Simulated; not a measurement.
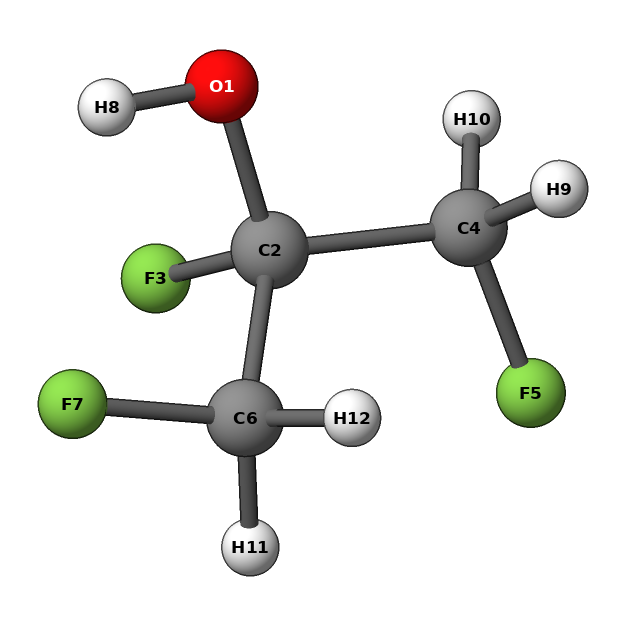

The questions are on Mulliken charges. The geometry was computed by an optimisation with PBE0-D4/def2-TZVP. Properties computed with RKS PBE-D4/def2-TZVPP.

List the Mulliken charges.

```json
{"atom": "O1", "value (e)": "−0.27"}
{"atom": "C2", "value (e)": "0.26"}
{"atom": "F3", "value (e)": "−0.18"}
{"atom": "C4", "value (e)": "0.03"}
{"atom": "F5", "value (e)": "−0.20"}
{"atom": "C6", "value (e)": "0.02"}
{"atom": "F7", "value (e)": "−0.20"}
{"atom": "H8", "value (e)": "0.20"}
{"atom": "H9", "value (e)": "0.08"}
{"atom": "H10", "value (e)": "0.09"}
{"atom": "H11", "value (e)": "0.10"}
{"atom": "H12", "value (e)": "0.08"}
```

Mulliken values depend strongly on the basis set and can even reverse the polarity of a bond.

Time and hardware: a run of the PBE-D4/def2-TZVPP single point behind this (12 atoms in its input) took 2.6 s of wall time on 4 threads of Arm Neoverse V2. The host was shared, so the time is rough. The program was a development build.
